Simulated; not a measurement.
# A CaSnO3/PbZrO3 heterostructure: alignment and tunnelling, part 4 of 6

Aim: the band alignment of CaSnO3/PbZrO3 and what a thin layer of the second crystal passes. The lead is CaSnO3 perovskite(001) and the layer set into it PbZrO3 perovskite(001), on a common net of side 4.06 Å (+0.0 % and -3.1 % against typed lattice constants near PBE's). Layer spacings come from each crystal relaxed along the normal on that net, and the joins take the mean spacing. The first steps treat the bulk crystals alone. PBEsol has lattice constants of its own, so the true strain differs.

PBEsol DFT, plane waves, PAW files (the session's first sound run).

So far, slowest decay in the lead, at its filling level (Å⁻¹): step 6 (transmission through the layer, stack CaSnO3 10 / PbZrO3 2 …) 0.167.

The structure was built from a prototype and need not be the compound's stable phase.

### Step 8. T(E) of the stack, stack CaSnO3 10 / PbZrO3 6, barrier thickness 12.52 Å

Level of this step: PBEsol DFT, plane waves, PAW files; ballistic transmission by layer matching, the first crystal as both leads.

System of this step: CaSnO3 (10) / PbZrO3 (6). The cell holds 40 atoms: 24 O, 5 Ca, 5 Sn, 3 Pb and 3 Zr. Cell: a = 4.060 Å, b = 4.060 Å, c = 32.567 Å, α = 90.0°, β = 90.0°, γ = 90.0°. Regions: 0: CaSnO3, 25 atoms (15 O, 5 Ca and 5 Sn); 1: PbZrO3, 15 atoms (9 O, 3 Pb and 3 Zr). The structure's axis is c.

A thicker layer on the same net, with the same lead.

File input.yaml:

```yaml
crystal:
  lattice:
    - [4.06, 0.0, 0.0]
    - [0.0, 4.06, 0.0]
    - [0.0, 0.0, 32.567221361]
  atoms:
    - { symbol: O, position: [0.5, 0.5, 0.0] }
    - { symbol: Ca, position: [0.0, 0.0, 0.0] }
    - { symbol: O, position: [0.5, 0.0, 0.0613996719] }
    - { symbol: O, position: [0.0, 0.5, 0.0613996719] }
    - { symbol: Sn, position: [0.5, 0.5, 0.0613996719] }
    - { symbol: O, position: [0.5, 0.5, 0.1227993439] }
    - { symbol: Ca, position: [0.0, 0.0, 0.1227993439] }
    - { symbol: O, position: [0.5, 0.0, 0.1841990158] }
    - { symbol: O, position: [0.0, 0.5, 0.1841990158] }
    - { symbol: Sn, position: [0.5, 0.5, 0.1841990158] }
    - { symbol: O, position: [0.5, 0.5, 0.2455986877] }
    - { symbol: Ca, position: [0.0, 0.0, 0.2455986877] }
    - { symbol: O, position: [0.5, 0.0, 0.3069983596] }
    - { symbol: O, position: [0.0, 0.5, 0.3069983596] }
    - { symbol: Sn, position: [0.5, 0.5, 0.3069983596] }
    - { symbol: O, position: [0.5, 0.5, 0.3683980316] }
    - { symbol: Ca, position: [0.0, 0.0, 0.3683980316] }
    - { symbol: O, position: [0.5, 0.0, 0.4297977035] }
    - { symbol: O, position: [0.0, 0.5, 0.4297977035] }
    - { symbol: Sn, position: [0.5, 0.5, 0.4297977035] }
    - { symbol: O, position: [0.5, 0.5, 0.4911973754] }
    - { symbol: Ca, position: [0.0, 0.0, 0.4911973754] }
    - { symbol: O, position: [0.5, 0.0, 0.5525970473] }
    - { symbol: O, position: [0.0, 0.5, 0.5525970473] }
    - { symbol: Sn, position: [0.5, 0.5, 0.5525970473] }
    - { symbol: O, position: [0.5, 0.5, 0.6154638234] }
    - { symbol: Pb, position: [0.0, 0.0, 0.6154638234] }
    - { symbol: O, position: [0.5, 0.0, 0.6797977035] }
    - { symbol: O, position: [0.0, 0.5, 0.6797977035] }
    - { symbol: Zr, position: [0.5, 0.5, 0.6797977035] }
    - { symbol: O, position: [0.5, 0.5, 0.7441315836] }
    - { symbol: Pb, position: [0.0, 0.0, 0.7441315836] }
    - { symbol: O, position: [0.5, 0.0, 0.8084654637] }
    - { symbol: O, position: [0.0, 0.5, 0.8084654637] }
    - { symbol: Zr, position: [0.5, 0.5, 0.8084654637] }
    - { symbol: O, position: [0.5, 0.5, 0.8727993439] }
    - { symbol: Pb, position: [0.0, 0.0, 0.8727993439] }
    - { symbol: O, position: [0.5, 0.0, 0.937133224] }
    - { symbol: O, position: [0.0, 0.5, 0.937133224] }
    - { symbol: Zr, position: [0.5, 0.5, 0.937133224] }
kpoints:
  mp_grid: { grid: [6, 6, 1] }
scf:
  occupations: { method: fixed }
  max_iter: 120
hamiltonian:
  xc: pbesol
output:
  eigenvalues: true
  transmission:
    leads: [[10, 15]]
    kpoints: [[0.0, 0.0], [0.5, 0.5]]
    e_range: [-1.5, 3.5]
    de: 0.06
  write_potential: true
  write_density: true
  volumetric_format: npy
```

Run with:

```console
$ dft run input.yaml --threads 8 --pin off --max-ram 20480MiB --backend cpu --events-out ev --progress --plain --runs-dir out
```

Numbers of over 12 decimals in the logs are rounded to 6 here.

Output:

```text
[...]
Crystal: 40 atoms, lattice volume = 536.825 Å³
Basis set: ecut = 420 eV, 10533 PW (Γ)
Bands: 211, of which v1, the nominal top of the filled ones, is band 171 counted from 1 (170 counted from 0)
Symmetry: 8 space group operations
[...]
k-points: 10 of 36
[...]
k-point 9: bands = [... 167 lower, 9.1430, 9.1763, 9.1998, 9.2346, 13.6970, 13.9005, 13.9005, 14.0266, ... 36 higher]
--- Transmission ---
  basis      : 145 plane waves across, 50 finite elements along
  points     : 2, as listed
[...]
channels       : 0.000000e0 a spin
[...]
slowest decay  : 0.1657 /Å at (0.0000, 0.0000)
  junction   : crystal 0 to crystal 0, 11.70 to 40.26 Å
    transmission   : 0.000000e0 a spin
[...]
[key lines of the parts left out:]
SCF converged after 10 iterations
Free energy (F): -99857.805919 eV
Fermi energy:    9.234555 eV
```

Wall time 19 s (8 threads of INTEL XEON PLATINUM 8581C at 2.10GHz (Emerald Rapids), shared host); peak memory 4.2 GiB.

At the listed wavevectors the lead's channels close after -0.12 eV and open again at +1.50 eV (grid energies). At +1.70 eV, 0.2 eV over the upper of these grid energies, the mean transmission is 2.8e-5, and at -0.32 eV it is 0.93. In the worse lead the potential repeats within 8.7 meV, which the program lets pass.

### Step 9. T(E) of the stack, stack CaSnO3 10 / PbZrO3 8, barrier thickness 16.71 Å

System of this step: CaSnO3 (10) / PbZrO3 (8). The cell holds 45 atoms: 27 O, 5 Ca, 5 Sn, 4 Pb and 4 Zr. Its edges and angles: a = 4.060 Å, b = 4.060 Å, c = 36.758 Å, α = 90.0°, β = 90.0°, γ = 90.0°. Regions: 0: CaSnO3, 25 atoms (15 O, 5 Ca and 5 Sn); 1: PbZrO3, 20 atoms (12 O, 4 Pb and 4 Zr). The structure's axis is c.

A thicker layer on the same net, with the same lead.

File input.yaml:

```yaml
crystal:
  lattice:
    - [4.06, 0.0, 0.0]
    - [0.0, 4.06, 0.0]
    - [0.0, 0.0, 36.757572791]
  atoms:
    - { symbol: O, position: [0.5, 0.5, 0.0] }
    - { symbol: Ca, position: [0.0, 0.0, 0.0] }
    - { symbol: O, position: [0.5, 0.0, 0.0544001292] }
    - { symbol: O, position: [0.0, 0.5, 0.0544001292] }
    - { symbol: Sn, position: [0.5, 0.5, 0.0544001292] }
    - { symbol: O, position: [0.5, 0.5, 0.1088002583] }
    - { symbol: Ca, position: [0.0, 0.0, 0.1088002583] }
    - { symbol: O, position: [0.5, 0.0, 0.1632003875] }
    - { symbol: O, position: [0.0, 0.5, 0.1632003875] }
    - { symbol: Sn, position: [0.5, 0.5, 0.1632003875] }
    - { symbol: O, position: [0.5, 0.5, 0.2176005166] }
    - { symbol: Ca, position: [0.0, 0.0, 0.2176005166] }
    - { symbol: O, position: [0.5, 0.0, 0.2720006458] }
    - { symbol: O, position: [0.0, 0.5, 0.2720006458] }
    - { symbol: Sn, position: [0.5, 0.5, 0.2720006458] }
    - { symbol: O, position: [0.5, 0.5, 0.3264007749] }
    - { symbol: Ca, position: [0.0, 0.0, 0.3264007749] }
    - { symbol: O, position: [0.5, 0.0, 0.3808009041] }
    - { symbol: O, position: [0.0, 0.5, 0.3808009041] }
    - { symbol: Sn, position: [0.5, 0.5, 0.3808009041] }
    - { symbol: O, position: [0.5, 0.5, 0.4352010332] }
    - { symbol: Ca, position: [0.0, 0.0, 0.4352010332] }
    - { symbol: O, position: [0.5, 0.0, 0.4896011624] }
    - { symbol: O, position: [0.0, 0.5, 0.4896011624] }
    - { symbol: Sn, position: [0.5, 0.5, 0.4896011624] }
    - { symbol: O, position: [0.5, 0.5, 0.5453011462] }
    - { symbol: Pb, position: [0.0, 0.0, 0.5453011462] }
    - { symbol: O, position: [0.5, 0.0, 0.6023009848] }
    - { symbol: O, position: [0.0, 0.5, 0.6023009848] }
    - { symbol: Zr, position: [0.5, 0.5, 0.6023009848] }
    - { symbol: O, position: [0.5, 0.5, 0.6593008233] }
    - { symbol: Pb, position: [0.0, 0.0, 0.6593008233] }
    - { symbol: O, position: [0.5, 0.0, 0.7163006619] }
    - { symbol: O, position: [0.0, 0.5, 0.7163006619] }
    - { symbol: Zr, position: [0.5, 0.5, 0.7163006619] }
    - { symbol: O, position: [0.5, 0.5, 0.7733005005] }
    - { symbol: Pb, position: [0.0, 0.0, 0.7733005005] }
    - { symbol: O, position: [0.5, 0.0, 0.830300339] }
    - { symbol: O, position: [0.0, 0.5, 0.830300339] }
    - { symbol: Zr, position: [0.5, 0.5, 0.830300339] }
    - { symbol: O, position: [0.5, 0.5, 0.8873001776] }
    - { symbol: Pb, position: [0.0, 0.0, 0.8873001776] }
    - { symbol: O, position: [0.5, 0.0, 0.9443000161] }
    - { symbol: O, position: [0.0, 0.5, 0.9443000161] }
    - { symbol: Zr, position: [0.5, 0.5, 0.9443000161] }
kpoints:
  mp_grid: { grid: [6, 6, 1] }
scf:
  occupations: { method: fixed }
  max_iter: 120
hamiltonian:
  xc: pbesol
output:
  eigenvalues: true
  dos: { projected: true, e_range: [-5, 7], de: 0.05 }
  transmission:
    leads: [[10, 15]]
    kpoints: [[0.0, 0.0], [0.5, 0.5]]
    e_range: [-1.5, 3.5]
    de: 0.06
  write_potential: true
  write_density: true
  volumetric_format: npy
checkpoint:
  write: b8.run
  compress: false
  write_wavefunctions: false
```

Output:

```text
[...]
Crystal: 45 atoms, lattice volume = 605.897 Å³
Basis set: ecut = 420 eV, 11899 PW (Γ)
Bands: 238, of which v1, the nominal top of the filled ones, is band 193 counted from 1 (192 counted from 0)
Symmetry: 8 space group operations
[...]
k-points: 10 of 36
[...]
k-point 9: bands = [... 189 lower, 9.2711, 9.2891, 9.3016, 9.3330, 13.6921, 13.9729, 13.9729, 14.0796, ... 41 higher]
--- Transmission ---
  basis      : 145 plane waves across, 60 finite elements along
  points     : 2, as listed
[...]
channels       : 0.000000e0 a spin
[...]
slowest decay  : 0.1655 /Å at (0.0000, 0.0000)
  junction   : crystal 0 to crystal 0, 12.30 to 45.06 Å
    transmission   : 0.000000e0 a spin
[...]
[key lines of the parts left out:]
SCF converged after 10 iterations
Free energy (F): -117428.552450 eV
Fermi energy:    9.332968 eV
```

Run time: 26 s. Hardware: 8 threads; peak memory 5.2 GiB.

At the listed wavevectors the lead's channels close after -0.12 eV and open again at +1.50 eV (grid energies). At +1.70 eV, 0.2 eV over the upper of these grid energies, the mean transmission is 4.3e-5, and at -0.32 eV it is 0.97. In the worse lead the potential repeats within 13 meV, which the program lets pass.

### Step 10. Comparing the runs

Times are for 8 threads of INTEL XEON PLATINUM 8581C at 2.10GHz (Emerald Rapids), shared host. Results by setting:

```tsv
no.	barrier thickness (Å)	potential step in the lower lead (meV)	time	memory (GiB)
1	4.14	6.4	11 s	2.5
2	8.33	14.3	15 s	3.4
3	12.52	8.7	19 s	4.2
4	16.71	13.1	26 s	5.2
```

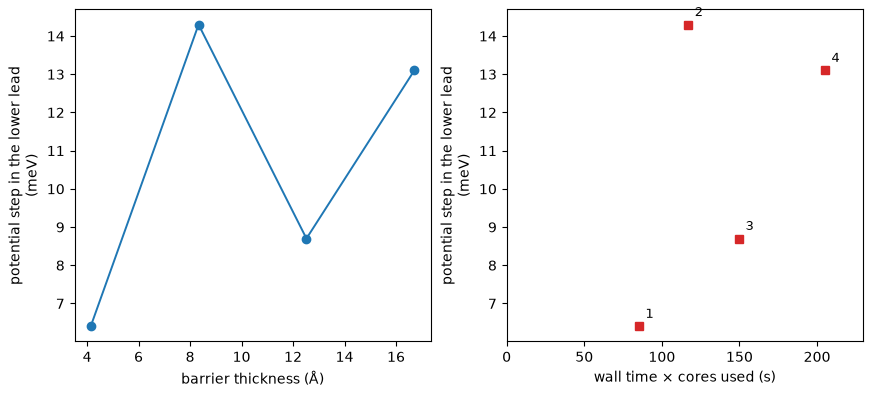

The series as plots; the last panel sets the first result against cost, with the runs numbered as in the table.

The runs together. Table of transmission, mean over the listed wavevectors by energy, zero at the highest filled level on the SCF mesh:

```tsv
energy (eV)	4.14	8.33	12.52	16.71
-1.500	1.68	2.02	1.59	1.70
-1.320	2.27	1.98	2.65	2.23
-1.260	2.45	2.16	2.47	2.25
-1.200	2.68	2.09	2.15	1.54
-1.020	1.29	1.32	1.23	1.17
-0.480	0.876	0.932	0.974	0.856
0.000	0	0	0	0
0.480	0	0	0	0
1.020	0	0	0	0
1.500	0.00314	7.2e-4	9.3e-6	9.7e-6
1.980	0.0337	0.00642	1.6e-5	1.1e-4
2.520	0.0511	0.0154	7.4e-4	0.00233
3.000	0.0381	0.159	0.0384	0.00832
```

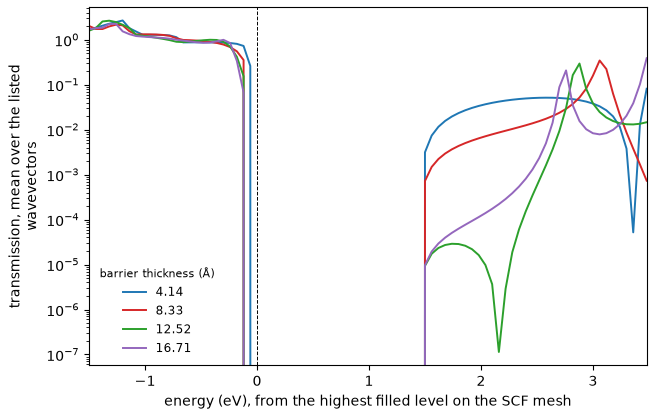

Transmission, mean over the listed wavevectors, plotted against energy.

### Step 11. Band offsets

This step: Band offsets by the line-up of averaged potentials, PBEsol DFT, plane waves, PAW files.

The middles of both crystals in the thickest stack are taken as bulk-like. The averaged potential there ties each bulk run's band edges to one scale.

File align.yaml:

```yaml
offset:
  left:
    bulk: { run: CaSnO3.run }
    window: [5.682, 12.363]
    period: 3.9992
  right:
    bulk: { run: PbZrO3.run }
    window: [24.568, 30.139]
    period: 4.1904
  interface: { run: b8.run, axis: 3 }
```

Run with:

```console
$ dft align-bands align.yaml -- --threads 8 --pin off
```

Output:

```text
valence offset +0.090 eV, conduction offset +0.829 eV (right less left)
  left: levels by pbesol on the potential of pbesol; from 5.68 to 12.36 Å its average varies by 0.0098 eV and climbs by -0.0098; the bulk's density to 0.00 %
  right: levels by pbesol on the potential of pbesol; from 24.57 to 30.14 Å its average varies by 0.0114 eV and climbs by -0.0114; the bulk's density to 0.00 %
  line-up -1.9514 eV
```

Wall time 0.08 s (8 threads).

This step gave:

- valence-band offset: 0.08978 eV
- conduction-band offset: 0.8287 eV
- line-up of the mean potentials: -1.951 eV
- climb of the potential across the left window: -0.009810 eV
- climb of the potential across the right window: -0.01139 eV

The valence offset is +0.09 eV. Inside the windows the averaged potential varies by 0.011 eV at most, within the program's limit of 0.03 eV. By hand: the valence edge lies +2.902 eV from the mean potential in the first crystal and +4.944 eV in the second, and the means differ by -1.951 eV across the join, so the offset is (+4.944) − (+2.902) + (-1.951) = +0.090 eV.

### Step 12. The alignment as a diagram

This step: Band alignment, PBEsol DFT, plane waves, PAW files.

No new run: the edges on one scale.

Band alignment, in eV, zero at the valence edge of the left side:

```tsv
	conduction bottom	valence top
CaSnO3 (PBEsol)	1.51	0.00
PbZrO3 (PBEsol)	2.34	0.09
```

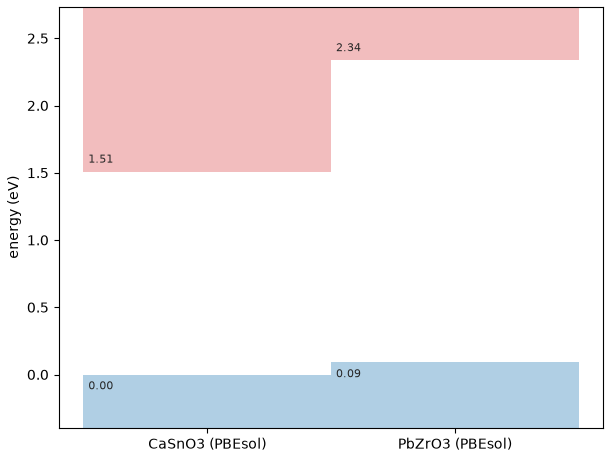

Band alignment. Shaded: valence and conduction bands.

[end of part 4 of 6]

[Logs are printed without paths, hosts, clocks, repeated set-up lines and the standing remarks that a program may print on its own settings, such as how far it seeks lower states.]

[Hosts, paths, dates, database ids (printed as entryN), source tags and the programs' standing remarks are cut or masked in the printed files.]
